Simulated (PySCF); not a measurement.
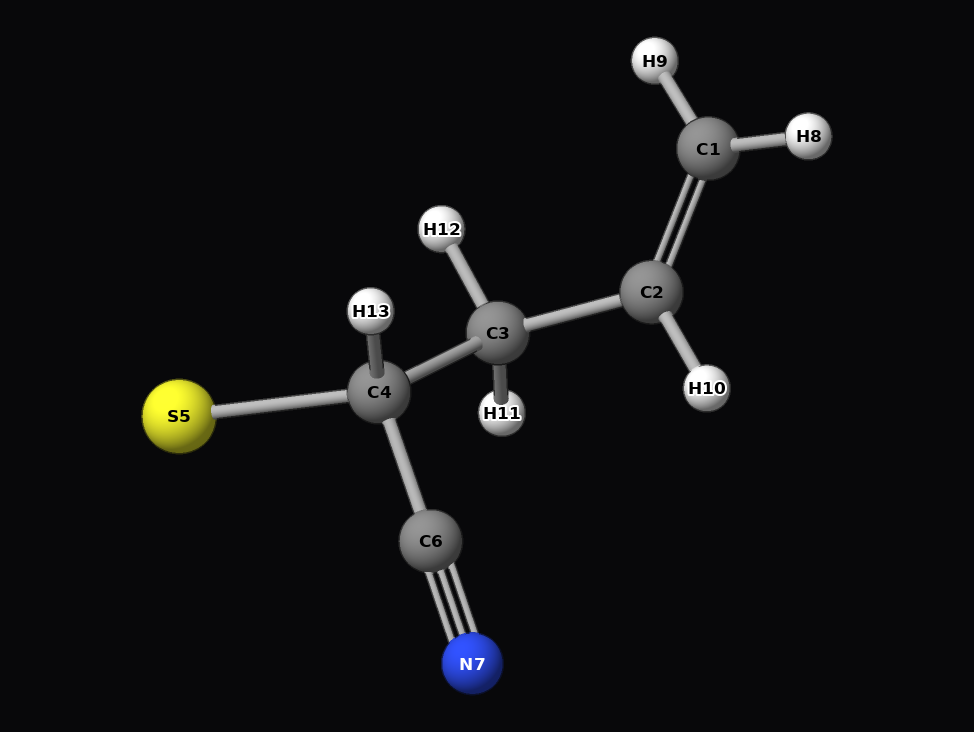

The questions are on isotropic NMR shieldings of the H atoms. The species has charge −1 and is a spin singlet. Geometry: a frame of a GFN2-xTB molecular-dynamics simulation, not a minimum. Level of theory: GIAO PBE0/pcSseg-1 NMR shielding, non-relativistic, gas phase (PySCF 2.14.0).

Which H atom is the most shielded (lowest chemical shift)?

Answer. H12 (29.08 ppm).

Which H atom is the least shielded (highest chemical shift)?

Answer. H10 (24.91 ppm).

How wide is the range of H shifts?

Answer. 4.17 ppm.

Give the isotropic NMR shieldings of the H atoms atom by atom.

| atom | σ (ppm) |
| --- | --- |
| H8 | 27.19 |
| H9 | 26.07 |
| H10 | 24.91 |
| H11 | 28.33 |
| H12 | 29.08 |
| H13 | 27.00 |

Time and hardware: the PBE0/pcSseg-1 NMR shielding run behind this (13 atoms in its input) needed 53 s of wall time on one thread (processor not recorded).
